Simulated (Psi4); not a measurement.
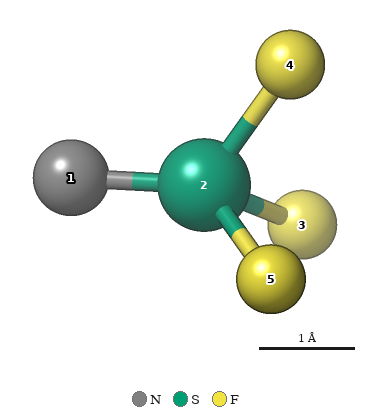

**Figure 1.** The input geometry (ball-and-stick view, seen at a tilt; atoms are numbered from 1 in the order of the input). Bond lengths as drawn: F–S 1.62 Å and N–S 1.41 Å.

Run report: NSF$_{3}$, single-point calculation

System: NSF$_{3}$, SMILES N#S(F)(F)F.
Method: r2SCAN/aug-cc-pVDZ, RKS (Psi4 1.11).

The geometry comes from this level: GFN2-xTB.

Input (job.dat)
```
memory 1600 MB

molecule m {
  0 1
  N     -0.358080    -0.004690     1.626160
  S     -0.053300    -0.000320     0.245520
  F      1.060160    -0.972240    -0.423820
  F     -1.148560    -0.328830    -0.906480
  F      0.499780     1.306070    -0.541380
  symmetry c1
}

set {
  basis aug-cc-pVDZ
  reference rks
  scf_type df
  scf_initial_accelerator none
}

energy("r2scan")
print_variables()
```

Hardware: 1 thread of Intel Xeon @ 2.50GHz (Skylake/Cascade Lake), 16 GiB of memory available, shared host.

Command:
```bash
psi4 -i job.dat -o job.out -n 1
```

Output
```
Psi4 1.11 release

   => Loading Basis Set <=

    Name: AUG-CC-PVDZ
    Role: ORBITAL
    Keyword: BASIS

         ---------------------------------------------------------
                                   SCF
                              RKS Reference
                        1 Threads,   1525 MiB Core
         ---------------------------------------------------------

  ==> Geometry <==

    Molecular point group: c1
    Full point group: C1

    Geometry (in Angstrom), charge = 0, multiplicity = 1:

       Center              X                  Y                   Z               Mass
    ------------   -----------------  -----------------  -----------------  -----------------
         N           -0.368735794705    -0.004875359524     1.674114671126    14.003074004430
         S           -0.063955794705    -0.000505359524     0.293474671126    31.972071174400
         F            1.049504205295    -0.972425359524    -0.375865328874    18.998403162730
         F           -1.159215794705    -0.329015359524    -0.858525328874    18.998403162730
         F            0.489124205295     1.305884640476    -0.493425328874    18.998403162730

  Running in c1 symmetry.

  Rotational constants: A =      0.16068  B =      0.14498  C =      0.14489 [cm^-1]
  Rotational constants: A =   4816.97561  B =   4346.52462  C =   4343.66393 [MHz]
  Nuclear repulsion =  274.929477945859617

  Charge       = 0
  Multiplicity = 1
  Electrons    = 50
  Nalpha       = 25
  Nbeta        = 25

  ==> Algorithm <==

  SCF Algorithm Type is DF.
  DIIS enabled.
  MOM disabled.
  Fractional occupation disabled.
  Guess Type is SAD.
  Energy threshold   = 1.00e-06
  Density threshold  = 1.00e-06
  Integral threshold = 1.00e-12

  ==> Primary Basis <==

  Basis Set: AUG-CC-PVDZ
    Blend: AUG-CC-PVDZ
    Number of shells: 47
    Number of basis functions: 119
    Number of Cartesian functions: 129
    Spherical Harmonics?: true
    Max angular momentum: 2

  ==> DFT Potential <==

   => LibXC <=

    Version 7.1.2

   => Composite Functional: R2SCAN <=

    r2SCAN Meta-GGA XC Functional  (0.1021/acs.jpclett.0c02405)

    Deriv               =              1
    GGA                 =           TRUE
    Meta                =           TRUE

    Exchange Hybrid     =          FALSE
    MP2 Hybrid          =          FALSE

   => Exchange Functionals <=

    1.0000   XC_MGGA_X_R2SCAN

   => Correlation Functionals <=

    1.0000   XC_MGGA_C_R2SCAN

   => LibXC Density Thresholds  <==

    XC_MGGA_C_R2SCAN:  1.00E-15
    XC_MGGA_X_R2SCAN:  1.00E-11

   => Molecular Quadrature <=

    Radial Scheme          =       TREUTLER
    Pruning Scheme         =           NONE
    Nuclear Scheme         =       TREUTLER

    Blocking Scheme        =         OCTREE
    BS radius alpha        =              1
    Pruning alpha          =              1
    Radial Points          =             75
    Spherical Points       =            302
    Total Points           =         109929
    Total Blocks           =            888
    Max Points             =            256
    Max Functions          =            119
    Weights Tolerance      =       1.00E-15

   => Loading Basis Set <=

    Name: (AUG-CC-PVDZ AUX)
    Role: JKFIT
    Keyword: DF_BASIS_SCF

  ==> Integral Setup <==

  DFHelper Memory: AOs need 0.054 GiB; user supplied 0.282 GiB.
  SCF_SUBTYPE=INCORE selected. In-core MEM_DF algorithm will be used.
  Using in-core AOs.

  ==> MemDFJK: Density-Fitted J/K Matrices <==

    J tasked:                   Yes
    K tasked:                    No
    wK tasked:                   No
    Memory [MiB]:               288
    Algorithm:                 Core
    Schwarz Cutoff:           1E-12
    Mask sparsity (%):       0.0000
    Fitting Condition:        1E-10

   => Auxiliary Basis Set <=

  Basis Set: (AUG-CC-PVDZ AUX)
    Blend: AUG-CC-PVDZ-JKFIT
    Number of shells: 152
    Number of basis functions: 472
    Number of Cartesian functions: 554
    Spherical Harmonics?: true
    Max angular momentum: 3

  Cached 100.0% of DFT collocation blocks in 0.835 [GiB].

  Minimum eigenvalue in the overlap matrix is 8.3032023721E-04.
  Reciprocal condition number of the overlap matrix is 1.1985978919E-04.
    Using symmetric orthogonalization.

  ==> Pre-Iterations <==

  SCF Guess: Superposition of Atomic Densities via on-the-fly atomic UHF (no occupation information).

   -------------------------
    Irrep   Nso     Nmo
   -------------------------
     A        119     119
   -------------------------
    Total     119     119
   -------------------------

  ==> Iterations <==

                           Total Energy        Delta E     RMS |[F,P]|

   @DF-RKS iter SAD:  -752.32421247159505   -7.52324e+02   0.00000e+00
   @DF-RKS iter   1:  -751.79079070304601    5.33422e-01   8.26802e-03 DIIS
   @DF-RKS iter   2:  -747.82341720078807    3.96737e+00   2.05430e-02 DIIS
   @DF-RKS iter   3:  -752.00403691841700   -4.18062e+00   6.18169e-03 DIIS
   @DF-RKS iter   4:  -752.18594461803377   -1.81908e-01   2.13474e-03 DIIS
   @DF-RKS iter   5:  -752.20573142774128   -1.97868e-02   6.72942e-04 DIIS
   @DF-RKS iter   6:  -752.20858520606771   -2.85378e-03   8.64289e-05 DIIS
   @DF-RKS iter   7:  -752.20864180365777   -5.65976e-05   8.81303e-06 DIIS
   @DF-RKS iter   8:  -752.20864175637837    4.72794e-08   9.49481e-06 DIIS
   @DF-RKS iter   9:  -752.20864219333782   -4.36959e-07   1.61997e-06 DIIS
   @DF-RKS iter  10:  -752.20864220605722   -1.27194e-08   2.32862e-07 DIIS
  Energy and wave function converged.

  ==> Post-Iterations <==

   Electrons on quadrature grid:
      Ntotal   =   49.9999755455 ; deviation = -2.445e-05

    Orbital Energies [Eh]
    ---------------------

    Doubly Occupied:

       1A    -88.876832     2A    -24.597601     3A    -24.597507
       4A    -24.597167     5A    -14.237218     6A     -8.144854
       7A     -6.089411     8A     -6.089406     9A     -6.089137
      10A     -1.297895    11A     -1.227871    12A     -1.227567
      13A     -0.966928    14A     -0.709707    15A     -0.593977
      16A     -0.593860    17A     -0.500721    18A     -0.479164
      19A     -0.479005    20A     -0.440661    21A     -0.440524
      22A     -0.426827    23A     -0.398404    24A     -0.332685
      25A     -0.332605

    Virtual:

      26A     -0.133744    27A     -0.039556    28A     -0.039378
      29A      0.035043    30A      0.055454    31A      0.059192
      32A      0.059197    33A      0.120271    34A      0.143777
      35A      0.153498    36A      0.153505    37A      0.179279
      38A      0.179353    39A      0.230748    40A      0.236553
      41A      0.236699    42A      0.274726    43A      0.277835
      44A      0.279164    45A      0.279210    46A      0.297086
      47A      0.297394    48A      0.301107    49A      0.336829
      50A      0.402767    51A      0.402819    52A      0.455407
      53A      0.455741    54A      0.528943    55A      0.562386
      56A      0.635716    57A      0.635724    58A      0.702899
      59A      0.702991    60A      0.811449    61A      0.811622
      62A      0.831239    63A      0.831798    64A      0.831877
      65A      0.959020    66A      0.959328    67A      0.980704
      68A      1.042682    69A      1.044769    70A      1.044951
      71A      1.105314    72A      1.117310    73A      1.184432
      74A      1.184600    75A      1.297906    76A      1.298033
      77A      1.308096    78A      1.327313    79A      1.327322
      80A      1.365853    81A      1.372197    82A      1.372578
      83A      1.422620    84A      1.440367    85A      1.440666
      86A      1.463573    87A      1.538116    88A      1.654549
      89A      1.654773    90A      1.763911    91A      1.764860
      92A      1.821029    93A      1.939540    94A      2.016141
      95A      2.016810    96A      2.250712    97A      2.294423
      98A      2.294616    99A      2.359018   100A      2.359424
     101A      2.869126   102A      2.942193   103A      2.943578
     104A      3.019643   105A      4.408188   106A      4.408514
     107A      4.416695   108A      4.472505   109A      4.482825
     110A      4.482959   111A      4.526363   112A      4.526623
     113A      4.548653   114A      4.594217   115A      4.594352
     116A      4.649045   117A      4.713725   118A      4.759795
     119A      4.759958

    Final Occupation by Irrep:
              A
    DOCC [    25 ]
    NA   [    25 ]
    NB   [    25 ]

  @DF-RKS Final Energy:  -752.20864220605722

   => Energetics <=

    Nuclear Repulsion Energy =            274.9294779458596167
    One-Electron Energy =               -1585.8837272122491413
    Two-Electron Energy =                 622.5120602710867388
    DFT Exchange-Correlation Energy =     -63.7664532107544630
    Empirical Dispersion Energy =           0.0000000000000000
    VV10 Nonlocal Energy =                  0.0000000000000000
    Total Energy =                       -752.2086422060572204

Computation Completed

Properties will be evaluated at   0.000000,   0.000000,   0.000000 [a0]

Properties computed using the SCF density matrix

 Multipole Moments:

 ------------------------------------------------------------------------------------
     Multipole            Electronic (a.u.)      Nuclear  (a.u.)        Total (a.u.)
 ------------------------------------------------------------------------------------

 L = 1.  Multiply by 2.5417464519 to convert [e a0] to [Debye]
 Dipole X            :          0.4589481           -0.3585372            0.1004108
 Dipole Y            :          0.0066904           -0.0041914            0.0024991
 Dipole Z            :         -2.0777275            1.6328246           -0.4449029
 Magnitude           :                                                    0.4561000

 ------------------------------------------------------------------------------------

	total time  =         13 seconds =       0.22 minutes

  Variable Map:
  ----------------------------------------------------------------------------
  "CURRENT ENERGY"              =>    -752.208642206057
  "CURRENT REFERENCE ENERGY"    =>    -752.208642206057
  "DD SOLVATION ENERGY"         =>       0.000000000000
  "DFT FUNCTIONAL TOTAL ENERGY" =>    -752.208642206057
  "DFT TOTAL ENERGY"            =>    -752.208642206057
  "DFT VV10 ENERGY"             =>       0.000000000000
  "DFT XC ENERGY"               =>     -63.766453210754
  "GRID ELECTRONS ALPHA"        =>      24.999987772749
  "GRID ELECTRONS BETA"         =>      24.999987772749
  "GRID ELECTRONS TOTAL"        =>      49.999975545498
  "NUCLEAR REPULSION ENERGY"    =>     274.929477945860
  "ONE-ELECTRON ENERGY"         =>   -1585.883727212249
  "PCM POLARIZATION ENERGY"     =>       0.000000000000
  "PE ENERGY"                   =>       0.000000000000
  "SCF ITERATION ENERGY"        =>    -752.208642206057
  "SCF ITERATIONS"              =>      10.000000000000
  "SCF TOTAL ENERGY"            =>    -752.208642206057
  "TWO-ELECTRON ENERGY"         =>     622.512060271087
  "XC GRID RADIAL POINTS"       =>      75.000000000000
  "XC GRID SPHERICAL POINTS"    =>     302.000000000000
  "XC GRID TOTAL POINTS"        =>  109929.000000000000

  Array Variable Map:
  ----------------------------------------------------------------------------
  "CURRENT DIPOLE"              =>       0.100410837716 ... -0.444902895286 1 by 3
  "SCF DIPOLE"                  =>       0.100410837716 ... -0.444902895286 1 by 3
  "SCF TOTAL ENERGIES"          =>    -752.324212471595 ... -752.208642206057 1 by 11

    Psi4 run time: 0:00:13.00
```

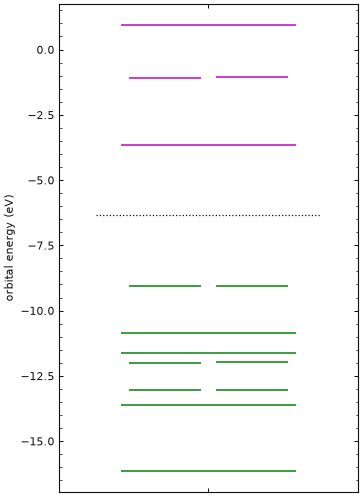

**Figure 2.** Orbital energies near the frontier; the dotted line parts filled from empty levels, and levels within 0.02 eV of each other stand side by side. Highest filled −9.05 eV, lowest empty −3.64 eV, 5.41 eV apart.

Results in brief

| quantity | value |
| --- | --- |
| outcome | converged |
| total energy | −752.208642 hartree |
| basis functions | 119 |
| HOMO | −9.05 eV |
| LUMO | −3.64 eV |
| dipole moment | 1.16 D |
| wall time | 15 s |
| peak memory | 1.1 GiB |
